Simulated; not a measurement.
# Molecular dynamics of Al2H6O3 (part 1 of 5)

Al2H6O3, computed with RKS PBE0/def2-SVP.

It belongs to a series of runs on one base structure; here: dynamics from the highest image of the converged band. Figures and captions count atoms from 1; the log counts them from 0 in places.

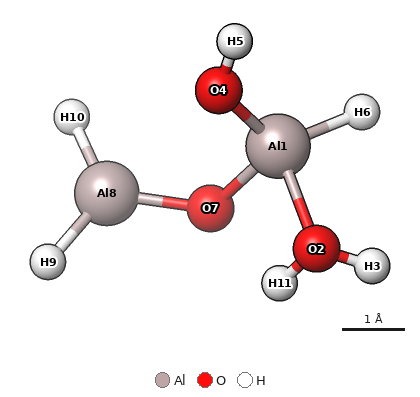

Figure 1. The starting structure (ball-and-stick view, seen at a tilt; atoms are numbered from 1 in the order of the input). Sticks mark near contacts. Bond lengths as drawn: Al–H 1.59 Å, Al–O 1.71 to 2.00 Å and H–O 0.96 to 0.98 Å.

Input
```yaml
crystal:
  periodic: [false, false, false]
  atoms:
    - { symbol: Al, position_ang: [-0.068917, 0.602429, 0.29252] }
    - { symbol: O, position_ang: [-0.563147, -0.893235, 1.523171] }
    - { symbol: H, position_ang: [-1.439732, -1.281304, 1.402377] }
    - { symbol: O, position_ang: [1.589463, 0.44713, -0.149012] }
    - { symbol: H, position_ang: [1.932948, 0.141021, -0.988721] }
    - { symbol: H, position_ang: [-1.245559, 0.519473, -0.77332] }
    - { symbol: O, position_ang: [-0.108323, 1.636875, 1.69389] }
    - { symbol: Al, position_ang: [1.151983, 2.684702, 2.186896] }
    - { symbol: H, position_ang: [1.849073, 2.400951, 3.58838] }
    - { symbol: H, position_ang: [1.519086, 3.960925, 1.314889] }
    - { symbol: H, position_ang: [-0.608476, -0.297667, 2.29833] }
basis:
  gaussian: { orbitals: def2-SVP }
hamiltonian:
  xc: pbe0
md:
  timestep: 0.5
  n_steps: 200
  ensemble: nve
  temperature: 100.0
  initial_velocities: maxwell_boltzmann
  seed: 5993
```

Run on 4 threads of Arm Neoverse V1, 24 GiB of memory available, shared host.

Launched with:
```bash
dft run input.yaml --threads 4 --pin off --max-ram 5120MiB --backend cpu --events-out ev --progress --plain --runs-dir out
```

Output
```
Engine: dft, aarch64-unknown-linux-gnu
Functional definition: PBE0
  parameter a = 0.25
  parameter kappa = 0.804
  parameter beta = 0.06672455060314922
  exchange = (1 - a)*pbe_x(kappa = kappa, mu = beta*pi^2/3) + a*exact_x
  correlation = pbe_c(beta = beta)
1076 factors; integrals over basis functions are off by at most 3.8e-4 eV
mean field evaluation 1: about -19403.8614 eV, gradient 8.1e1 eV
mean field evaluation 2: about -19374.2017 eV, gradient 1.4e2 eV
mean field evaluation 4: about -19415.2511 eV, gradient 9.9e0 eV
mean field evaluation 8: about -19415.4192 eV, gradient 7.7e-2 eV
mean field -19415.41926057 eV, -713.5034975820 hartree, gradient 2.2e-5 eV, S^2 0.000000; 0 other end points of the search recorded, 0 dependent functions left out
the calculation of the forces begins
reference -19415.41929656 eV, -713.5034989048 hartree; 28, 28 occupied and 80, 80 virtual orbitals, 1076 factors
md step     0: t =     0.00 fs  T =   100.0 K  F+E_penalty+E_count = -19415.41926057 eV  E_kin = 0.116334 eV  conserved = -19415.30292657 eV  (25 SCF iters)
these checks for a lower state are left out or cut short: starts, cluster_reference, orbital_swaps, neighbouring_geometries, increment
1076 factors; integrals over basis functions are off by at most 3.8e-4 eV
mean field evaluation 16: about -19415.4160 eV, gradient 6.1e-1 eV
mean field -19415.41794319 eV, -713.5034491693 hartree, gradient 2.4e-5 eV, S^2 0.000000; 0 other end points of the search recorded, 0 dependent functions left out
the calculation of the forces begins
reference -19415.41797919 eV, -713.5034504922 hartree; 28, 28 occupied and 80, 80 virtual orbitals, 1076 factors
md step     1: t =     0.50 fs  T =    98.9 K  F+E_penalty+E_count = -19415.41794319 eV  E_kin = 0.115034 eV  conserved = -19415.30290885 eV  (25 SCF iters)
[... from here on the SCF iterations and repeated set-up lines of each step are left out, up to the last step ...]
md step     2: t =     1.00 fs  T =    95.7 K  F+E_penalty+E_count = -19415.41424898 eV  E_kin = 0.111388 eV  conserved = -19415.30286120 eV  (25 SCF iters)
md step     3: t =     1.50 fs  T =    91.2 K  F+E_penalty+E_count = -19415.40892111 eV  E_kin = 0.106120 eV  conserved = -19415.30280128 eV  (25 SCF iters)
md step     4: t =     2.00 fs  T =    86.1 K  F+E_penalty+E_count = -19415.40289637 eV  E_kin = 0.100147 eV  conserved = -19415.30274956 eV  (25 SCF iters)
md step     5: t =     2.50 fs  T =    81.0 K  F+E_penalty+E_count = -19415.39698794 eV  E_kin = 0.094268 eV  conserved = -19415.30271957 eV  (25 SCF iters)
md step     6: t =     3.00 fs  T =    76.5 K  F+E_penalty+E_count = -19415.39167538 eV  E_kin = 0.088963 eV  conserved = -19415.30271193 eV  (25 SCF iters)
md step     7: t =     3.50 fs  T =    72.5 K  F+E_penalty+E_count = -19415.38709059 eV  E_kin = 0.084374 eV  conserved = -19415.30271632 eV  (25 SCF iters)
md step     8: t =     4.00 fs  T =    69.2 K  F+E_penalty+E_count = -19415.38317397 eV  E_kin = 0.080455 eV  conserved = -19415.30271894 eV  (25 SCF iters)
md step     9: t =     4.50 fs  T =    66.3 K  F+E_penalty+E_count = -19415.37988581 eV  E_kin = 0.077175 eV  conserved = -19415.30271106 eV  (25 SCF iters)
md step    10: t =     5.00 fs  T =    64.2 K  F+E_penalty+E_count = -19415.37734215 eV  E_kin = 0.074648 eV  conserved = -19415.30269372 eV  (25 SCF iters)
md step    11: t =     5.50 fs  T =    62.9 K  F+E_penalty+E_count = -19415.37580007 eV  E_kin = 0.073123 eV  conserved = -19415.30267697 eV  (25 SCF iters)
md step    12: t =     6.00 fs  T =    62.6 K  F+E_penalty+E_count = -19415.37550411 eV  E_kin = 0.072830 eV  conserved = -19415.30267439 eV  (25 SCF iters)
md step    13: t =     6.50 fs  T =    63.4 K  F+E_penalty+E_count = -19415.37647856 eV  E_kin = 0.073783 eV  conserved = -19415.30269563 eV  (25 SCF iters)
md step    14: t =     7.00 fs  T =    65.0 K  F+E_penalty+E_count = -19415.37837999 eV  E_kin = 0.075639 eV  conserved = -19415.30274062 eV  (25 SCF iters)
md step    15: t =     7.50 fs  T =    66.8 K  F+E_penalty+E_count = -19415.38050109 eV  E_kin = 0.077702 eV  conserved = -19415.30279861 eV  (25 SCF iters)
md step    16: t =     8.00 fs  T =    68.0 K  F+E_penalty+E_count = -19415.38194440 eV  E_kin = 0.079093 eV  conserved = -19415.30285092 eV  (25 SCF iters)
md step    17: t =     8.50 fs  T =    67.9 K  F+E_penalty+E_count = -19415.38190669 eV  E_kin = 0.079026 eV  conserved = -19415.30288041 eV  (24 SCF iters)
md step    18: t =     9.00 fs  T =    66.2 K  F+E_penalty+E_count = -19415.37994569 eV  E_kin = 0.077067 eV  conserved = -19415.30287865 eV  (24 SCF iters)
md step    19: t =     9.50 fs  T =    63.0 K  F+E_penalty+E_count = -19415.37610966 eV  E_kin = 0.073260 eV  conserved = -19415.30284946 eV  (24 SCF iters)
md step    20: t =    10.00 fs  T =    58.5 K  F+E_penalty+E_count = -19415.37087381 eV  E_kin = 0.068067 eV  conserved = -19415.30280691 eV  (26 SCF iters)
md step    21: t =    10.50 fs  T =    53.4 K  F+E_penalty+E_count = -19415.36492399 eV  E_kin = 0.062158 eV  conserved = -19415.30276647 eV  (24 SCF iters)
md step    22: t =    11.00 fs  T =    48.3 K  F+E_penalty+E_count = -19415.35891200 eV  E_kin = 0.056174 eV  conserved = -19415.30273781 eV  (24 SCF iters)
md step    23: t =    11.50 fs  T =    43.5 K  F+E_penalty+E_count = -19415.35330469 eV  E_kin = 0.050583 eV  conserved = -19415.30272143 eV  (24 SCF iters)
md step    24: t =    12.00 fs  T =    39.3 K  F+E_penalty+E_count = -19415.34837892 eV  E_kin = 0.045669 eV  conserved = -19415.30270967 eV  (24 SCF iters)
md step    25: t =    12.50 fs  T =    35.8 K  F+E_penalty+E_count = -19415.34432661 eV  E_kin = 0.041631 eV  conserved = -19415.30269587 eV  (25 SCF iters)
md step    26: t =    13.00 fs  T =    33.3 K  F+E_penalty+E_count = -19415.34136256 eV  E_kin = 0.038684 eV  conserved = -19415.30267814 eV  (22 SCF iters)
md step    27: t =    13.50 fs  T =    31.9 K  F+E_penalty+E_count = -19415.33975664 eV  E_kin = 0.037095 eV  conserved = -19415.30266132 eV  (22 SCF iters)
md step    28: t =    14.00 fs  T =    31.9 K  F+E_penalty+E_count = -19415.33976085 eV  E_kin = 0.037106 eV  conserved = -19415.30265471 eV  (22 SCF iters)
md step    29: t =    14.50 fs  T =    33.4 K  F+E_penalty+E_count = -19415.34146657 eV  E_kin = 0.038800 eV  conserved = -19415.30266704 eV  (22 SCF iters)
md step    30: t =    15.00 fs  T =    36.1 K  F+E_penalty+E_count = -19415.34466687 eV  E_kin = 0.041965 eV  conserved = -19415.30270141 eV  (22 SCF iters)
md step    31: t =    15.50 fs  T =    39.6 K  F+E_penalty+E_count = -19415.34880494 eV  E_kin = 0.046052 eV  conserved = -19415.30275342 eV  (24 SCF iters)
md step    32: t =    16.00 fs  T =    43.2 K  F+E_penalty+E_count = -19415.35305436 eV  E_kin = 0.050245 eV  conserved = -19415.30280949 eV  (23 SCF iters)
md step    33: t =    16.50 fs  T =    46.1 K  F+E_penalty+E_count = -19415.35652971 eV  E_kin = 0.053678 eV  conserved = -19415.30285207 eV  (22 SCF iters)
md step    34: t =    17.00 fs  T =    47.9 K  F+E_penalty+E_count = -19415.35855190 eV  E_kin = 0.055683 eV  conserved = -19415.30286874 eV  (23 SCF iters)
md step    35: t =    17.50 fs  T =    48.1 K  F+E_penalty+E_count = -19415.35884897 eV  E_kin = 0.055993 eV  conserved = -19415.30285602 eV  (22 SCF iters)
md step    36: t =    18.00 fs  T =    47.1 K  F+E_penalty+E_count = -19415.35760490 eV  E_kin = 0.054782 eV  conserved = -19415.30282261 eV  (23 SCF iters)
md step    37: t =    18.50 fs  T =    45.2 K  F+E_penalty+E_count = -19415.35532749 eV  E_kin = 0.052544 eV  conserved = -19415.30278383 eV  (24 SCF iters)
md step    38: t =    19.00 fs  T =    42.9 K  F+E_penalty+E_count = -19415.35261263 eV  E_kin = 0.049859 eV  conserved = -19415.30275355 eV  (23 SCF iters)
md step    39: t =    19.50 fs  T =    40.6 K  F+E_penalty+E_count = -19415.34993098 eV  E_kin = 0.047194 eV  conserved = -19415.30273747 eV  (21 SCF iters)
md step    40: t =    20.00 fs  T =    38.5 K  F+E_penalty+E_count = -19415.34754054 eV  E_kin = 0.044809 eV  conserved = -19415.30273146 eV  (22 SCF iters)
md step    41: t =    20.50 fs  T =    36.8 K  F+E_penalty+E_count = -19415.34554400 eV  E_kin = 0.042817 eV  conserved = -19415.30272678 eV  (21 SCF iters)
md step    42: t =    21.00 fs  T =    35.5 K  F+E_penalty+E_count = -19415.34402070 eV  E_kin = 0.041304 eV  conserved = -19415.30271646 eV  (22 SCF iters)
md step    43: t =    21.50 fs  T =    34.8 K  F+E_penalty+E_count = -19415.34313476 eV  E_kin = 0.040435 eV  conserved = -19415.30269941 eV  (25 SCF iters)
md step    44: t =    22.00 fs  T =    34.8 K  F+E_penalty+E_count = -19415.34315181 eV  E_kin = 0.040471 eV  conserved = -19415.30268111 eV  (22 SCF iters)
md step    45: t =    22.50 fs  T =    35.8 K  F+E_penalty+E_count = -19415.34435428 eV  E_kin = 0.041683 eV  conserved = -19415.30267078 eV  (22 SCF iters)
md step    46: t =    23.00 fs  T =    38.0 K  F+E_penalty+E_count = -19415.34689754 eV  E_kin = 0.044220 eV  conserved = -19415.30267711 eV  (22 SCF iters)
md step    47: t =    23.50 fs  T =    41.2 K  F+E_penalty+E_count = -19415.35067517 eV  E_kin = 0.047971 eV  conserved = -19415.30270383 eV  (21 SCF iters)
md step    48: t =    24.00 fs  T =    45.1 K  F+E_penalty+E_count = -19415.35526308 eV  E_kin = 0.052516 eV  conserved = -19415.30274697 eV  (22 SCF iters)
md step    49: t =    24.50 fs  T =    49.2 K  F+E_penalty+E_count = -19415.35998480 eV  E_kin = 0.057190 eV  conserved = -19415.30279517 eV  (22 SCF iters)
md step    50: t =    25.00 fs  T =    52.7 K  F+E_penalty+E_count = -19415.36408890 eV  E_kin = 0.061255 eV  conserved = -19415.30283425 eV  (22 SCF iters)
md step    51: t =    25.50 fs  T =    55.1 K  F+E_penalty+E_count = -19415.36696976 eV  E_kin = 0.064116 eV  conserved = -19415.30285353 eV  (22 SCF iters)
md step    52: t =    26.00 fs  T =    56.3 K  F+E_penalty+E_count = -19415.36833152 eV  E_kin = 0.065480 eV  conserved = -19415.30285105 eV  (22 SCF iters)
md step    53: t =    26.50 fs  T =    56.2 K  F+E_penalty+E_count = -19415.36821829 eV  E_kin = 0.065384 eV  conserved = -19415.30283383 eV  (24 SCF iters)
md step    54: t =    27.00 fs  T =    55.1 K  F+E_penalty+E_count = -19415.36690737 eV  E_kin = 0.064095 eV  conserved = -19415.30281238 eV  (22 SCF iters)
md step    55: t =    27.50 fs  T =    53.3 K  F+E_penalty+E_count = -19415.36474487 eV  E_kin = 0.061950 eV  conserved = -19415.30279441 eV  (22 SCF iters)
md step    56: t =    28.00 fs  T =    50.9 K  F+E_penalty+E_count = -19415.36202770 eV  E_kin = 0.059248 eV  conserved = -19415.30278009 eV  (23 SCF iters)
md step    57: t =    28.50 fs  T =    48.3 K  F+E_penalty+E_count = -19415.35899556 eV  E_kin = 0.056231 eV  conserved = -19415.30276455 eV  (23 SCF iters)
md step    58: t =    29.00 fs  T =    45.7 K  F+E_penalty+E_count = -19415.35590599 eV  E_kin = 0.053163 eV  conserved = -19415.30274283 eV  (22 SCF iters)
md step    59: t =    29.50 fs  T =    43.3 K  F+E_penalty+E_count = -19415.35311208 eV  E_kin = 0.050398 eV  conserved = -19415.30271387 eV  (23 SCF iters)
md step    60: t =    30.00 fs  T =    41.6 K  F+E_penalty+E_count = -19415.35107004 eV  E_kin = 0.048386 eV  conserved = -19415.30268414 eV  (22 SCF iters)
md step    61: t =    30.50 fs  T =    40.9 K  F+E_penalty+E_count = -19415.35024614 eV  E_kin = 0.047583 eV  conserved = -19415.30266332 eV  (22 SCF iters)
md step    62: t =    31.00 fs  T =    41.5 K  F+E_penalty+E_count = -19415.35096404 eV  E_kin = 0.048303 eV  conserved = -19415.30266114 eV  (21 SCF iters)
md step    63: t =    31.50 fs  T =    43.5 K  F+E_penalty+E_count = -19415.35325412 eV  E_kin = 0.050571 eV  conserved = -19415.30268266 eV  (22 SCF iters)
md step    64: t =    32.00 fs  T =    46.5 K  F+E_penalty+E_count = -19415.35677423 eV  E_kin = 0.054049 eV  conserved = -19415.30272529 eV  (22 SCF iters)
md step    65: t =    32.50 fs  T =    49.9 K  F+E_penalty+E_count = -19415.36084805 eV  E_kin = 0.058069 eV  conserved = -19415.30277908 eV  (21 SCF iters)
md step    66: t =    33.00 fs  T =    53.1 K  F+E_penalty+E_count = -19415.36462510 eV  E_kin = 0.061796 eV  conserved = -19415.30282883 eV  (26 SCF iters)
md step    67: t =    33.50 fs  T =    55.4 K  F+E_penalty+E_count = -19415.36731931 eV  E_kin = 0.064460 eV  conserved = -19415.30285973 eV  (24 SCF iters)
md step    68: t =    34.00 fs  T =    56.4 K  F+E_penalty+E_count = -19415.36843582 eV  E_kin = 0.065572 eV  conserved = -19415.30286430 eV  (23 SCF iters)
md step    69: t =    34.50 fs  T =    55.9 K  F+E_penalty+E_count = -19415.36788568 eV  E_kin = 0.065040 eV  conserved = -19415.30284586 eV  (23 SCF iters)
md step    70: t =    35.00 fs  T =    54.3 K  F+E_penalty+E_count = -19415.36593666 eV  E_kin = 0.063121 eV  conserved = -19415.30281612 eV  (23 SCF iters)
md step    71: t =    35.50 fs  T =    51.8 K  F+E_penalty+E_count = -19415.36303550 eV  E_kin = 0.060247 eV  conserved = -19415.30278817 eV  (23 SCF iters)
md step    72: t =    36.00 fs  T =    48.9 K  F+E_penalty+E_count = -19415.35960942 eV  E_kin = 0.056840 eV  conserved = -19415.30276896 eV  (23 SCF iters)
md step    73: t =    36.50 fs  T =    45.7 K  F+E_penalty+E_count = -19415.35595854 eV  E_kin = 0.053202 eV  conserved = -19415.30275664 eV  (23 SCF iters)
md step    74: t =    37.00 fs  T =    42.6 K  F+E_penalty+E_count = -19415.35228095 eV  E_kin = 0.049537 eV  conserved = -19415.30274405 eV  (23 SCF iters)
md step    75: t =    37.50 fs  T =    39.6 K  F+E_penalty+E_count = -19415.34877995 eV  E_kin = 0.046055 eV  conserved = -19415.30272494 eV  (24 SCF iters)
md step    76: t =    38.00 fs  T =    37.0 K  F+E_penalty+E_count = -19415.34575848 eV  E_kin = 0.043060 eV  conserved = -19415.30269869 eV  (22 SCF iters)
md step    77: t =    38.50 fs  T =    35.2 K  F+E_penalty+E_count = -19415.34362830 eV  E_kin = 0.040957 eV  conserved = -19415.30267112 eV  (22 SCF iters)
md step    78: t =    39.00 fs  T =    34.5 K  F+E_penalty+E_count = -19415.34282070 eV  E_kin = 0.040169 eV  conserved = -19415.30265147 eV  (22 SCF iters)
md step    79: t =    39.50 fs  T =    35.2 K  F+E_penalty+E_count = -19415.34364122 eV  E_kin = 0.040993 eV  conserved = -19415.30264853 eV  (21 SCF iters)
md step    80: t =    40.00 fs  T =    37.4 K  F+E_penalty+E_count = -19415.34613163 eV  E_kin = 0.043465 eV  conserved = -19415.30266682 eV  (23 SCF iters)
md step    81: t =    40.50 fs  T =    40.7 K  F+E_penalty+E_count = -19415.34999965 eV  E_kin = 0.047295 eV  conserved = -19415.30270431 eV  (21 SCF iters)
md step    82: t =    41.00 fs  T =    44.6 K  F+E_penalty+E_count = -19415.35465355 eV  E_kin = 0.051901 eV  conserved = -19415.30275220 eV  (22 SCF iters)
md step    83: t =    41.50 fs  T =    48.6 K  F+E_penalty+E_count = -19415.35934276 eV  E_kin = 0.056545 eV  conserved = -19415.30279734 eV  (24 SCF iters)
md step    84: t =    42.00 fs  T =    52.0 K  F+E_penalty+E_count = -19415.36336146 eV  E_kin = 0.060533 eV  conserved = -19415.30282825 eV  (23 SCF iters)
md step    85: t =    42.50 fs  T =    54.5 K  F+E_penalty+E_count = -19415.36622946 eV  E_kin = 0.063390 eV  conserved = -19415.30283982 eV  (23 SCF iters)
md step    86: t =    43.00 fs  T =    55.8 K  F+E_penalty+E_count = -19415.36776906 eV  E_kin = 0.064933 eV  conserved = -19415.30283601 eV  (23 SCF iters)
md step    87: t =    43.50 fs  T =    56.1 K  F+E_penalty+E_count = -19415.36804394 eV  E_kin = 0.065218 eV  conserved = -19415.30282638 eV  (22 SCF iters)
md step    88: t =    44.00 fs  T =    55.4 K  F+E_penalty+E_count = -19415.36721396 eV  E_kin = 0.064395 eV  conserved = -19415.30281889 eV  (23 SCF iters)
md step    89: t =    44.50 fs  T =    53.8 K  F+E_penalty+E_count = -19415.36541362 eV  E_kin = 0.062600 eV  conserved = -19415.30281409 eV  (25 SCF iters)
md step    90: t =    45.00 fs  T =    51.5 K  F+E_penalty+E_count = -19415.36274043 eV  E_kin = 0.059935 eV  conserved = -19415.30280520 eV  (23 SCF iters)
md step    91: t =    45.50 fs  T =    48.6 K  F+E_penalty+E_count = -19415.35935270 eV  E_kin = 0.056568 eV  conserved = -19415.30278449 eV  (23 SCF iters)
md step    92: t =    46.00 fs  T =    45.4 K  F+E_penalty+E_count = -19415.35559042 eV  E_kin = 0.052841 eV  conserved = -19415.30274927 eV  (23 SCF iters)
md step    93: t =    46.50 fs  T =    42.4 K  F+E_penalty+E_count = -19415.35201877 eV  E_kin = 0.049315 eV  conserved = -19415.30270412 eV  (23 SCF iters)
md step    94: t =    47.00 fs  T =    40.1 K  F+E_penalty+E_count = -19415.34934784 eV  E_kin = 0.046686 eV  conserved = -19415.30266146 eV  (22 SCF iters)
md step    95: t =    47.50 fs  T =    39.2 K  F+E_penalty+E_count = -19415.34824548 eV  E_kin = 0.045610 eV  conserved = -19415.30263502 eV  (21 SCF iters)
md step    96: t =    48.00 fs  T =    40.0 K  F+E_penalty+E_count = -19415.34912393 eV  E_kin = 0.046489 eV  conserved = -19415.30263489 eV  (22 SCF iters)
md step    97: t =    48.50 fs  T =    42.4 K  F+E_penalty+E_count = -19415.35198235 eV  E_kin = 0.049319 eV  conserved = -19415.30266351 eV  (22 SCF iters)
md step    98: t =    49.00 fs  T =    46.1 K  F+E_penalty+E_count = -19415.35636854 eV  E_kin = 0.053654 eV  conserved = -19415.30271431 eV  (22 SCF iters)
md step    99: t =    49.50 fs  T =    50.5 K  F+E_penalty+E_count = -19415.36148230 eV  E_kin = 0.058709 eV  conserved = -19415.30277312 eV  (23 SCF iters)
md step   100: t =    50.00 fs  T =    54.6 K  F+E_penalty+E_count = -19415.36639403 eV  E_kin = 0.063570 eV  conserved = -19415.30282366 eV  (23 SCF iters)
md step   101: t =    50.50 fs  T =    58.0 K  F+E_penalty+E_count = -19415.37030042 eV  E_kin = 0.067447 eV  conserved = -19415.30285386 eV  (23 SCF iters)
md step   102: t =    51.00 fs  T =    60.0 K  F+E_penalty+E_count = -19415.37271418 eV  E_kin = 0.069854 eV  conserved = -19415.30286061 eV  (25 SCF iters)
md step   103: t =    51.50 fs  T =    60.7 K  F+E_penalty+E_count = -19415.37350913 eV  E_kin = 0.070658 eV  conserved = -19415.30285101 eV  (23 SCF iters)
md step   104: t =    52.00 fs  T =    60.2 K  F+E_penalty+E_count = -19415.37281301 eV  E_kin = 0.069976 eV  conserved = -19415.30283654 eV  (22 SCF iters)
md step   105: t =    52.50 fs  T =    58.5 K  F+E_penalty+E_count = -19415.37083448 eV  E_kin = 0.068009 eV  conserved = -19415.30282545 eV  (22 SCF iters)
md step   106: t =    53.00 fs  T =    55.8 K  F+E_penalty+E_count = -19415.36774211 eV  E_kin = 0.064925 eV  conserved = -19415.30281703 eV  (22 SCF iters)
md step   107: t =    53.50 fs  T =    52.3 K  F+E_penalty+E_count = -19415.36366976 eV  E_kin = 0.060865 eV  conserved = -19415.30280483 eV  (22 SCF iters)
md step   108: t =    54.00 fs  T =    48.2 K  F+E_penalty+E_count = -19415.35881729 eV  E_kin = 0.056036 eV  conserved = -19415.30278143 eV  (22 SCF iters)
md step   109: t =    54.50 fs  T =    43.7 K  F+E_penalty+E_count = -19415.35355857 eV  E_kin = 0.050813 eV  conserved = -19415.30274533 eV  (22 SCF iters)
md step   110: t =    55.00 fs  T =    39.3 K  F+E_penalty+E_count = -19415.34846368 eV  E_kin = 0.045761 eV  conserved = -19415.30270244 eV  (22 SCF iters)
md step   111: t =    55.50 fs  T =    35.7 K  F+E_penalty+E_count = -19415.34420841 eV  E_kin = 0.041545 eV  conserved = -19415.30266336 eV  (22 SCF iters)
```

Timing: the PBE0/def2-SVP dynamics run behind this (11 atoms in its input) took 4.6 min (wall time) on 4 threads of Arm Neoverse V1. The machine was shared, and the program was a development build.
